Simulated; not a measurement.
**Run report: AlHClF3, molecular dynamics (part 1 of 5)**

System: AlHClF3.
Method: RKS PBE/def2-SVP.

It belongs to a series of runs on one base structure; here: dynamics from the highest image of the converged band.

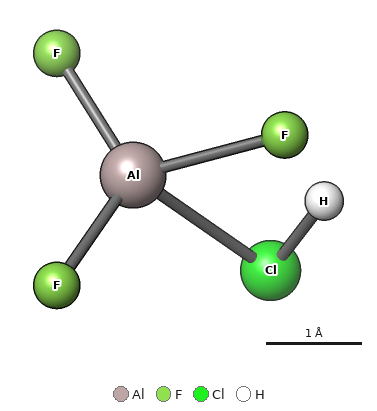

**Figure 1.** The input geometry (ball-and-stick view, seen at a tilt). Sticks mark near contacts.

**Input**
```yaml
crystal:
  periodic: [false, false, false]
  atoms:
    - { symbol: Al, position_ang: [0.011894, -0.216563, 0.027371] }
    - { symbol: F, position_ang: [0.018414, 0.065962, 1.780474] }
    - { symbol: F, position_ang: [1.449101, 0.161581, -0.72005] }
    - { symbol: F, position_ang: [-1.454614, 0.082232, -0.698698] }
    - { symbol: Cl, position_ang: [0.078341, -2.410202, 0.875394] }
    - { symbol: H, position_ang: [0.055666, -1.28381, 1.805709] }
basis:
  gaussian: { orbitals: def2-SVP }
hamiltonian:
  xc: pbe
md:
  timestep: 0.5
  n_steps: 200
  ensemble: nve
  temperature: 300.0
  initial_velocities: maxwell_boltzmann
  seed: 5539
```

Launched with:
```bash
dft run input.yaml --threads 2 --pin off --max-ram 3072MiB --backend cpu --events-out ev --progress --plain --runs-dir out
```

**Output**
```
Engine: dft, aarch64-unknown-linux-gnu
Functional definition: PBE
  parameter kappa = 0.804
  parameter beta = 0.06672455060314922
  exchange = pbe_x(kappa = kappa, mu = beta*pi^2/3)
  correlation = pbe_c(beta = beta)
890 factors; their error is unknown
mean field evaluation 1: about -27258.4531 eV, gradient 5.9e1 eV
mean field evaluation 2: about -27235.8462 eV, gradient 1.3e2 eV
mean field evaluation 4: about -27263.7531 eV, gradient 3.3e0 eV
mean field evaluation 8: about -27263.7735 eV, gradient 1.1e-1 eV
mean field evaluation 16: about -27263.7173 eV, gradient 8.2e-5 eV
mean field -27263.71731748 eV, -1001.9231314060 hartree, gradient 6.6e-6 eV, S^2 0.000000; 0 other end points of the search recorded, 0 dependent functions left out
the calculation of the forces begins
reference -27263.71735627 eV, -1001.9231328316 hartree; 29, 29 occupied and 54, 54 virtual orbitals, 890 factors
md step     0: t =     0.00 fs  T =   300.0 K  F+E_penalty+E_count = -27263.71731748 eV  E_kin = 0.155112 eV  conserved = -27263.56220548 eV  (27 SCF iters)
these checks for a lower state are left out or cut short: starts, cluster_reference, orbital_swaps, neighbouring_geometries, increment
890 factors; their error is unknown
mean field -27263.71676043 eV, -1001.9231109349 hartree, gradient 2.3e-5 eV, S^2 0.000000; 0 other end points of the search recorded, 0 dependent functions left out
the calculation of the forces begins
reference -27263.71679926 eV, -1001.9231123617 hartree; 29, 29 occupied and 54, 54 virtual orbitals, 890 factors
md step     1: t =     0.50 fs  T =   298.9 K  F+E_penalty+E_count = -27263.71676043 eV  E_kin = 0.154556 eV  conserved = -27263.56220462 eV  (27 SCF iters)
[... from here on the SCF iterations and repeated set-up lines of each step are left out, up to the last step ...]
md step     2: t =     1.00 fs  T =   295.8 K  F+E_penalty+E_count = -27263.71514779 eV  E_kin = 0.152946 eV  conserved = -27263.56220170 eV  (28 SCF iters)
md step     3: t =     1.50 fs  T =   290.8 K  F+E_penalty+E_count = -27263.71252673 eV  E_kin = 0.150330 eV  conserved = -27263.56219688 eV  (28 SCF iters)
md step     4: t =     2.00 fs  T =   283.9 K  F+E_penalty+E_count = -27263.70897508 eV  E_kin = 0.146785 eV  conserved = -27263.56219035 eV  (28 SCF iters)
md step     5: t =     2.50 fs  T =   275.4 K  F+E_penalty+E_count = -27263.70459786 eV  E_kin = 0.142415 eV  conserved = -27263.56218244 eV  (28 SCF iters)
md step     6: t =     3.00 fs  T =   265.6 K  F+E_penalty+E_count = -27263.69952243 eV  E_kin = 0.137349 eV  conserved = -27263.56217348 eV  (28 SCF iters)
md step     7: t =     3.50 fs  T =   254.8 K  F+E_penalty+E_count = -27263.69389290 eV  E_kin = 0.131729 eV  conserved = -27263.56216386 eV  (28 SCF iters)
md step     8: t =     4.00 fs  T =   243.1 K  F+E_penalty+E_count = -27263.68786420 eV  E_kin = 0.125710 eV  conserved = -27263.56215425 eV  (27 SCF iters)
md step     9: t =     4.50 fs  T =   231.0 K  F+E_penalty+E_count = -27263.68159441 eV  E_kin = 0.119450 eV  conserved = -27263.56214433 eV  (27 SCF iters)
md step    10: t =     5.00 fs  T =   218.8 K  F+E_penalty+E_count = -27263.67524092 eV  E_kin = 0.113106 eV  conserved = -27263.56213507 eV  (28 SCF iters)
md step    11: t =     5.50 fs  T =   206.6 K  F+E_penalty+E_count = -27263.66895281 eV  E_kin = 0.106826 eV  conserved = -27263.56212657 eV  (28 SCF iters)
md step    12: t =     6.00 fs  T =   194.9 K  F+E_penalty+E_count = -27263.66286735 eV  E_kin = 0.100748 eV  conserved = -27263.56211909 eV  (27 SCF iters)
md step    13: t =     6.50 fs  T =   183.7 K  F+E_penalty+E_count = -27263.65710638 eV  E_kin = 0.094994 eV  conserved = -27263.56211258 eV  (27 SCF iters)
md step    14: t =     7.00 fs  T =   173.4 K  F+E_penalty+E_count = -27263.65177505 eV  E_kin = 0.089668 eV  conserved = -27263.56210726 eV  (27 SCF iters)
md step    15: t =     7.50 fs  T =   164.1 K  F+E_penalty+E_count = -27263.64696073 eV  E_kin = 0.084858 eV  conserved = -27263.56210298 eV  (28 SCF iters)
md step    16: t =     8.00 fs  T =   156.0 K  F+E_penalty+E_count = -27263.64273394 eV  E_kin = 0.080634 eV  conserved = -27263.56209949 eV  (27 SCF iters)
md step    17: t =     8.50 fs  T =   149.0 K  F+E_penalty+E_count = -27263.63915024 eV  E_kin = 0.077053 eV  conserved = -27263.56209705 eV  (28 SCF iters)
md step    18: t =     9.00 fs  T =   143.4 K  F+E_penalty+E_count = -27263.63625065 eV  E_kin = 0.074155 eV  conserved = -27263.56209542 eV  (29 SCF iters)
md step    19: t =     9.50 fs  T =   139.2 K  F+E_penalty+E_count = -27263.63406318 eV  E_kin = 0.071969 eV  conserved = -27263.56209460 eV  (26 SCF iters)
md step    20: t =    10.00 fs  T =   136.4 K  F+E_penalty+E_count = -27263.63260253 eV  E_kin = 0.070508 eV  conserved = -27263.56209467 eV  (28 SCF iters)
md step    21: t =    10.50 fs  T =   134.9 K  F+E_penalty+E_count = -27263.63186857 eV  E_kin = 0.069773 eV  conserved = -27263.56209581 eV  (22 SCF iters)
md step    22: t =    11.00 fs  T =   134.9 K  F+E_penalty+E_count = -27263.63184356 eV  E_kin = 0.069745 eV  conserved = -27263.56209818 eV  (22 SCF iters)
md step    23: t =    11.50 fs  T =   136.1 K  F+E_penalty+E_count = -27263.63248911 eV  E_kin = 0.070387 eV  conserved = -27263.56210206 eV  (22 SCF iters)
md step    24: t =    12.00 fs  T =   138.5 K  F+E_penalty+E_count = -27263.63374284 eV  E_kin = 0.071635 eV  conserved = -27263.56210759 eV  (24 SCF iters)
md step    25: t =    12.50 fs  T =   142.0 K  F+E_penalty+E_count = -27263.63551688 eV  E_kin = 0.073402 eV  conserved = -27263.56211458 eV  (22 SCF iters)
md step    26: t =    13.00 fs  T =   146.2 K  F+E_penalty+E_count = -27263.63769908 eV  E_kin = 0.075576 eV  conserved = -27263.56212283 eV  (22 SCF iters)
md step    27: t =    13.50 fs  T =   150.9 K  F+E_penalty+E_count = -27263.64015681 eV  E_kin = 0.078025 eV  conserved = -27263.56213191 eV  (23 SCF iters)
md step    28: t =    14.00 fs  T =   155.9 K  F+E_penalty+E_count = -27263.64274410 eV  E_kin = 0.080603 eV  conserved = -27263.56214120 eV  (26 SCF iters)
md step    29: t =    14.50 fs  T =   160.8 K  F+E_penalty+E_count = -27263.64531125 eV  E_kin = 0.083161 eV  conserved = -27263.56215003 eV  (27 SCF iters)
md step    30: t =    15.00 fs  T =   165.5 K  F+E_penalty+E_count = -27263.64771560 eV  E_kin = 0.085558 eV  conserved = -27263.56215772 eV  (26 SCF iters)
md step    31: t =    15.50 fs  T =   169.6 K  F+E_penalty+E_count = -27263.64983236 eV  E_kin = 0.087668 eV  conserved = -27263.56216398 eV  (26 SCF iters)
md step    32: t =    16.00 fs  T =   172.9 K  F+E_penalty+E_count = -27263.65156242 eV  E_kin = 0.089395 eV  conserved = -27263.56216789 eV  (26 SCF iters)
md step    33: t =    16.50 fs  T =   175.4 K  F+E_penalty+E_count = -27263.65284010 eV  E_kin = 0.090671 eV  conserved = -27263.56216957 eV  (26 SCF iters)
md step    34: t =    17.00 fs  T =   176.9 K  F+E_penalty+E_count = -27263.65363498 eV  E_kin = 0.091466 eV  conserved = -27263.56216912 eV  (26 SCF iters)
md step    35: t =    17.50 fs  T =   177.5 K  F+E_penalty+E_count = -27263.65395120 eV  E_kin = 0.091785 eV  conserved = -27263.56216664 eV  (26 SCF iters)
md step    36: t =    18.00 fs  T =   177.3 K  F+E_penalty+E_count = -27263.65382440 eV  E_kin = 0.091662 eV  conserved = -27263.56216257 eV  (26 SCF iters)
md step    37: t =    18.50 fs  T =   176.3 K  F+E_penalty+E_count = -27263.65331546 eV  E_kin = 0.091158 eV  conserved = -27263.56215739 eV  (26 SCF iters)
md step    38: t =    19.00 fs  T =   174.7 K  F+E_penalty+E_count = -27263.65250347 eV  E_kin = 0.090352 eV  conserved = -27263.56215164 eV  (26 SCF iters)
md step    39: t =    19.50 fs  T =   172.8 K  F+E_penalty+E_count = -27263.65147765 eV  E_kin = 0.089332 eV  conserved = -27263.56214573 eV  (25 SCF iters)
md step    40: t =    20.00 fs  T =   170.6 K  F+E_penalty+E_count = -27263.65033000 eV  E_kin = 0.088190 eV  conserved = -27263.56214004 eV  (26 SCF iters)
md step    41: t =    20.50 fs  T =   168.3 K  F+E_penalty+E_count = -27263.64914857 eV  E_kin = 0.087014 eV  conserved = -27263.56213497 eV  (25 SCF iters)
md step    42: t =    21.00 fs  T =   166.1 K  F+E_penalty+E_count = -27263.64801194 eV  E_kin = 0.085881 eV  conserved = -27263.56213076 eV  (25 SCF iters)
md step    43: t =    21.50 fs  T =   164.1 K  F+E_penalty+E_count = -27263.64698526 eV  E_kin = 0.084858 eV  conserved = -27263.56212757 eV  (26 SCF iters)
md step    44: t =    22.00 fs  T =   162.4 K  F+E_penalty+E_count = -27263.64611818 eV  E_kin = 0.083993 eV  conserved = -27263.56212556 eV  (26 SCF iters)
md step    45: t =    22.50 fs  T =   161.1 K  F+E_penalty+E_count = -27263.64544365 eV  E_kin = 0.083319 eV  conserved = -27263.56212434 eV  (26 SCF iters)
md step    46: t =    23.00 fs  T =   160.3 K  F+E_penalty+E_count = -27263.64497985 eV  E_kin = 0.082856 eV  conserved = -27263.56212396 eV  (26 SCF iters)
md step    47: t =    23.50 fs  T =   159.8 K  F+E_penalty+E_count = -27263.64473184 eV  E_kin = 0.082608 eV  conserved = -27263.56212419 eV  (27 SCF iters)
md step    48: t =    24.00 fs  T =   159.7 K  F+E_penalty+E_count = -27263.64469499 eV  E_kin = 0.082570 eV  conserved = -27263.56212478 eV  (27 SCF iters)
md step    49: t =    24.50 fs  T =   160.0 K  F+E_penalty+E_count = -27263.64485905 eV  E_kin = 0.082734 eV  conserved = -27263.56212552 eV  (27 SCF iters)
md step    50: t =    25.00 fs  T =   160.7 K  F+E_penalty+E_count = -27263.64521211 eV  E_kin = 0.083086 eV  conserved = -27263.56212627 eV  (26 SCF iters)
md step    51: t =    25.50 fs  T =   161.7 K  F+E_penalty+E_count = -27263.64574383 eV  E_kin = 0.083617 eV  conserved = -27263.56212659 eV  (27 SCF iters)
md step    52: t =    26.00 fs  T =   163.1 K  F+E_penalty+E_count = -27263.64644870 eV  E_kin = 0.084322 eV  conserved = -27263.56212657 eV  (27 SCF iters)
md step    53: t =    26.50 fs  T =   164.8 K  F+E_penalty+E_count = -27263.64732643 eV  E_kin = 0.085200 eV  conserved = -27263.56212625 eV  (27 SCF iters)
md step    54: t =    27.00 fs  T =   166.8 K  F+E_penalty+E_count = -27263.64838121 eV  E_kin = 0.086255 eV  conserved = -27263.56212580 eV  (26 SCF iters)
md step    55: t =    27.50 fs  T =   169.2 K  F+E_penalty+E_count = -27263.64961888 eV  E_kin = 0.087493 eV  conserved = -27263.56212550 eV  (27 SCF iters)
md step    56: t =    28.00 fs  T =   172.0 K  F+E_penalty+E_count = -27263.65104225 eV  E_kin = 0.088917 eV  conserved = -27263.56212543 eV  (27 SCF iters)
md step    57: t =    28.50 fs  T =   175.1 K  F+E_penalty+E_count = -27263.65264687 eV  E_kin = 0.090520 eV  conserved = -27263.56212644 eV  (27 SCF iters)
md step    58: t =    29.00 fs  T =   178.5 K  F+E_penalty+E_count = -27263.65441427 eV  E_kin = 0.092286 eV  conserved = -27263.56212851 eV  (27 SCF iters)
md step    59: t =    29.50 fs  T =   182.1 K  F+E_penalty+E_count = -27263.65630919 eV  E_kin = 0.094177 eV  conserved = -27263.56213175 eV  (27 SCF iters)
md step    60: t =    30.00 fs  T =   185.9 K  F+E_penalty+E_count = -27263.65827773 eV  E_kin = 0.096142 eV  conserved = -27263.56213609 eV  (27 SCF iters)
md step    61: t =    30.50 fs  T =   189.7 K  F+E_penalty+E_count = -27263.66024862 eV  E_kin = 0.098107 eV  conserved = -27263.56214126 eV  (26 SCF iters)
md step    62: t =    31.00 fs  T =   193.4 K  F+E_penalty+E_count = -27263.66213764 eV  E_kin = 0.099991 eV  conserved = -27263.56214682 eV  (25 SCF iters)
md step    63: t =    31.50 fs  T =   196.7 K  F+E_penalty+E_count = -27263.66385448 eV  E_kin = 0.101702 eV  conserved = -27263.56215225 eV  (25 SCF iters)
md step    64: t =    32.00 fs  T =   199.5 K  F+E_penalty+E_count = -27263.66531113 eV  E_kin = 0.103154 eV  conserved = -27263.56215699 eV  (26 SCF iters)
md step    65: t =    32.50 fs  T =   201.7 K  F+E_penalty+E_count = -27263.66643037 eV  E_kin = 0.104270 eV  conserved = -27263.56216042 eV  (26 SCF iters)
md step    66: t =    33.00 fs  T =   203.1 K  F+E_penalty+E_count = -27263.66715383 eV  E_kin = 0.104991 eV  conserved = -27263.56216248 eV  (26 SCF iters)
md step    67: t =    33.50 fs  T =   203.6 K  F+E_penalty+E_count = -27263.66744653 eV  E_kin = 0.105284 eV  conserved = -27263.56216293 eV  (27 SCF iters)
md step    68: t =    34.00 fs  T =   203.3 K  F+E_penalty+E_count = -27263.66729977 eV  E_kin = 0.105138 eV  conserved = -27263.56216177 eV  (26 SCF iters)
md step    69: t =    34.50 fs  T =   202.3 K  F+E_penalty+E_count = -27263.66673073 eV  E_kin = 0.104571 eV  conserved = -27263.56215930 eV  (27 SCF iters)
md step    70: t =    35.00 fs  T =   200.4 K  F+E_penalty+E_count = -27263.66577868 eV  E_kin = 0.103623 eV  conserved = -27263.56215569 eV  (27 SCF iters)
md step    71: t =    35.50 fs  T =   198.0 K  F+E_penalty+E_count = -27263.66450014 eV  E_kin = 0.102349 eV  conserved = -27263.56215142 eV  (26 SCF iters)
md step    72: t =    36.00 fs  T =   195.0 K  F+E_penalty+E_count = -27263.66296182 eV  E_kin = 0.100815 eV  conserved = -27263.56214700 eV  (26 SCF iters)
md step    73: t =    36.50 fs  T =   191.6 K  F+E_penalty+E_count = -27263.66123339 eV  E_kin = 0.099091 eV  conserved = -27263.56214282 eV  (26 SCF iters)
md step    74: t =    37.00 fs  T =   188.1 K  F+E_penalty+E_count = -27263.65938087 eV  E_kin = 0.097242 eV  conserved = -27263.56213924 eV  (27 SCF iters)
md step    75: t =    37.50 fs  T =   184.4 K  F+E_penalty+E_count = -27263.65746124 eV  E_kin = 0.095325 eV  conserved = -27263.56213651 eV  (27 SCF iters)
md step    76: t =    38.00 fs  T =   180.6 K  F+E_penalty+E_count = -27263.65551863 eV  E_kin = 0.093384 eV  conserved = -27263.56213463 eV  (26 SCF iters)
md step    77: t =    38.50 fs  T =   176.9 K  F+E_penalty+E_count = -27263.65358362 eV  E_kin = 0.091450 eV  conserved = -27263.56213374 eV  (26 SCF iters)
md step    78: t =    39.00 fs  T =   173.2 K  F+E_penalty+E_count = -27263.65167362 eV  E_kin = 0.089540 eV  conserved = -27263.56213326 eV  (27 SCF iters)
md step    79: t =    39.50 fs  T =   169.6 K  F+E_penalty+E_count = -27263.64979773 eV  E_kin = 0.087665 eV  conserved = -27263.56213300 eV  (26 SCF iters)
md step    80: t =    40.00 fs  T =   166.0 K  F+E_penalty+E_count = -27263.64796187 eV  E_kin = 0.085829 eV  conserved = -27263.56213254 eV  (27 SCF iters)
md step    81: t =    40.50 fs  T =   162.5 K  F+E_penalty+E_count = -27263.64617594 eV  E_kin = 0.084045 eV  conserved = -27263.56213137 eV  (26 SCF iters)
md step    82: t =    41.00 fs  T =   159.2 K  F+E_penalty+E_count = -27263.64446127 eV  E_kin = 0.082332 eV  conserved = -27263.56212910 eV  (27 SCF iters)
md step    83: t =    41.50 fs  T =   156.1 K  F+E_penalty+E_count = -27263.64285658 eV  E_kin = 0.080731 eV  conserved = -27263.56212552 eV  (27 SCF iters)
md step    84: t =    42.00 fs  T =   153.4 K  F+E_penalty+E_count = -27263.64142136 eV  E_kin = 0.079301 eV  conserved = -27263.56212064 eV  (27 SCF iters)
md step    85: t =    42.50 fs  T =   151.1 K  F+E_penalty+E_count = -27263.64023513 eV  E_kin = 0.078120 eV  conserved = -27263.56211481 eV  (27 SCF iters)
md step    86: t =    43.00 fs  T =   149.5 K  F+E_penalty+E_count = -27263.63939208 eV  E_kin = 0.077283 eV  conserved = -27263.56210865 eV  (23 SCF iters)
md step    87: t =    43.50 fs  T =   148.7 K  F+E_penalty+E_count = -27263.63899102 eV  E_kin = 0.076888 eV  conserved = -27263.56210300 eV  (23 SCF iters)
md step    88: t =    44.00 fs  T =   149.0 K  F+E_penalty+E_count = -27263.63912211 eV  E_kin = 0.077023 eV  conserved = -27263.56209877 eV  (22 SCF iters)
md step    89: t =    44.50 fs  T =   150.4 K  F+E_penalty+E_count = -27263.63985242 eV  E_kin = 0.077756 eV  conserved = -27263.56209675 eV  (23 SCF iters)
md step    90: t =    45.00 fs  T =   153.0 K  F+E_penalty+E_count = -27263.64121357 eV  E_kin = 0.079116 eV  conserved = -27263.56209749 eV  (23 SCF iters)
md step    91: t =    45.50 fs  T =   156.8 K  F+E_penalty+E_count = -27263.64319362 eV  E_kin = 0.081093 eV  conserved = -27263.56210108 eV  (23 SCF iters)
md step    92: t =    46.00 fs  T =   161.7 K  F+E_penalty+E_count = -27263.64573571 eV  E_kin = 0.083629 eV  conserved = -27263.56210717 eV  (23 SCF iters)
md step    93: t =    46.50 fs  T =   167.5 K  F+E_penalty+E_count = -27263.64874354 eV  E_kin = 0.086628 eV  conserved = -27263.56211505 eV  (23 SCF iters)
md step    94: t =    47.00 fs  T =   174.0 K  F+E_penalty+E_count = -27263.65209258 eV  E_kin = 0.089969 eV  conserved = -27263.56212377 eV  (22 SCF iters)
md step    95: t =    47.50 fs  T =   180.9 K  F+E_penalty+E_count = -27263.65564483 eV  E_kin = 0.093512 eV  conserved = -27263.56213239 eV  (23 SCF iters)
md step    96: t =    48.00 fs  T =   187.8 K  F+E_penalty+E_count = -27263.65926397 eV  E_kin = 0.097124 eV  conserved = -27263.56214009 eV  (26 SCF iters)
md step    97: t =    48.50 fs  T =   194.7 K  F+E_penalty+E_count = -27263.66282817 eV  E_kin = 0.100682 eV  conserved = -27263.56214635 eV  (27 SCF iters)
md step    98: t =    49.00 fs  T =   201.3 K  F+E_penalty+E_count = -27263.66623864 eV  E_kin = 0.104088 eV  conserved = -27263.56215096 eV  (27 SCF iters)
md step    99: t =    49.50 fs  T =   207.5 K  F+E_penalty+E_count = -27263.66942287 eV  E_kin = 0.107269 eV  conserved = -27263.56215403 eV  (27 SCF iters)
md step   100: t =    50.00 fs  T =   213.1 K  F+E_penalty+E_count = -27263.67233297 eV  E_kin = 0.110177 eV  conserved = -27263.56215594 eV  (26 SCF iters)
md step   101: t =    50.50 fs  T =   218.1 K  F+E_penalty+E_count = -27263.67494000 eV  E_kin = 0.112783 eV  conserved = -27263.56215720 eV  (27 SCF iters)
md step   102: t =    51.00 fs  T =   222.6 K  F+E_penalty+E_count = -27263.67722579 eV  E_kin = 0.115067 eV  conserved = -27263.56215836 eV  (27 SCF iters)
md step   103: t =    51.50 fs  T =   226.3 K  F+E_penalty+E_count = -27263.67917399 eV  E_kin = 0.117014 eV  conserved = -27263.56215996 eV  (27 SCF iters)
md step   104: t =    52.00 fs  T =   229.4 K  F+E_penalty+E_count = -27263.68076187 eV  E_kin = 0.118600 eV  conserved = -27263.56216236 eV  (27 SCF iters)
md step   105: t =    52.50 fs  T =   231.7 K  F+E_penalty+E_count = -27263.68195401 eV  E_kin = 0.119788 eV  conserved = -27263.56216579 eV  (27 SCF iters)
md step   106: t =    53.00 fs  T =   233.1 K  F+E_penalty+E_count = -27263.68269950 eV  E_kin = 0.120529 eV  conserved = -27263.56217048 eV  (28 SCF iters)
md step   107: t =    53.50 fs  T =   233.6 K  F+E_penalty+E_count = -27263.68293133 eV  E_kin = 0.120756 eV  conserved = -27263.56217563 eV  (27 SCF iters)
md step   108: t =    54.00 fs  T =   232.8 K  F+E_penalty+E_count = -27263.68257260 eV  E_kin = 0.120392 eV  conserved = -27263.56218096 eV  (27 SCF iters)
md step   109: t =    54.50 fs  T =   230.8 K  F+E_penalty+E_count = -27263.68154451 eV  E_kin = 0.119358 eV  conserved = -27263.56218616 eV  (26 SCF iters)
md step   110: t =    55.00 fs  T =   227.4 K  F+E_penalty+E_count = -27263.67977681 eV  E_kin = 0.117587 eV  conserved = -27263.56218953 eV  (26 SCF iters)
md step   111: t =    55.50 fs  T =   222.5 K  F+E_penalty+E_count = -27263.67722410 eV  E_kin = 0.115034 eV  conserved = -27263.56219059 eV  (27 SCF iters)
md step   112: t =    56.00 fs  T =   216.0 K  F+E_penalty+E_count = -27263.67387810 eV  E_kin = 0.111689 eV  conserved = -27263.56218865 eV  (27 SCF iters)
md step   113: t =    56.50 fs  T =   208.1 K  F+E_penalty+E_count = -27263.66977898 eV  E_kin = 0.107596 eV  conserved = -27263.56218329 eV  (26 SCF iters)
md step   114: t =    57.00 fs  T =   198.9 K  F+E_penalty+E_count = -27263.66502098 eV  E_kin = 0.102846 eV  conserved = -27263.56217469 eV  (25 SCF iters)
md step   115: t =    57.50 fs  T =   188.7 K  F+E_penalty+E_count = -27263.65974942 eV  E_kin = 0.097586 eV  conserved = -27263.56216347 eV  (25 SCF iters)
```

The PBE/def2-SVP dynamics run behind this (6 atoms in its input) needed 4.1 min (wall time) on 2 threads of Arm Neoverse V1, with a peak memory of 0.14 GiB. The host was shared with other jobs. The program was a development build.
